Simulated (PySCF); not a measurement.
## BF: single-point calculation

System: BF (13768-60-0), SMILES [B]F.
Method: B3LYP/def2-TZVPPD, RKS (PySCF 2.14.0).

A bond length was changed on purpose from its optimised value.

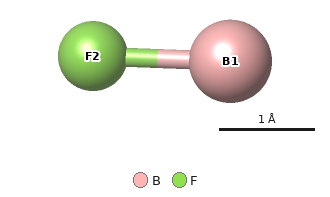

*The structure as given in the input (ball-and-stick view, seen at a tilt; atoms are numbered from 1 in the order of the input).*

Bond lengths as drawn: B–F 1.45 Å.

The input (run.py):
```python
from pyscf import gto, dft

mol = gto.M(
    atom='''
B    0.000000   0.000000  -0.198860
F    0.000000   0.000000   1.253740
''',
    basis='def2-tzvppd',
    max_memory=1860,
    verbose=3,
    charge=0,
)

ks = dft.RKS(mol, xc='b3lyp')
ks.grids.level = 5
ks.conv_tol = 1e-10
ks.kernel()
if not ks.converged:
    ks = ks.newton().run(ks.mo_coeff, ks.mo_occ)

e_tot = ks.e_tot
print(f'total energy: {e_tot:.8f} hartree')
```

Machine: 1 thread of Arm Neoverse V2, 24 GiB of memory available, shared host.

Launched with:
```bash
OMP_NUM_THREADS=1 python run.py
```

What the program printed:
```
converged SCF energy = -124.699796168755
total energy: -124.69979617 hartree
```

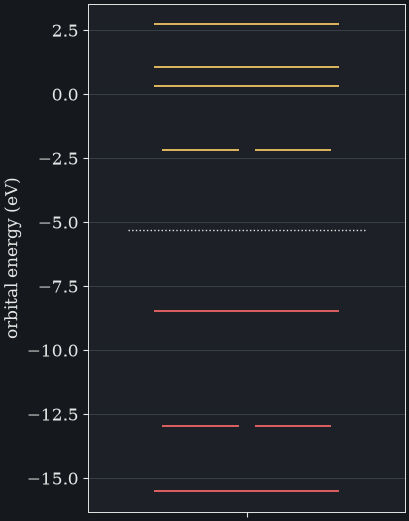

*Orbital energies near the frontier; the dotted line parts filled from empty levels, and levels within 0.02 eV of each other stand side by side.*

Highest filled −8.46 eV, lowest empty −2.18 eV, 6.28 eV apart.

Summary:

| quantity | value |
| --- | --- |
| outcome | converged |
| total energy | −124.699796 hartree |
| basis functions | 77 |
| HOMO | −8.46 eV |
| LUMO | −2.18 eV |
| dipole moment | 0.08 D |
| wall time | 3.6 s |
| peak memory | 0.35 GiB |
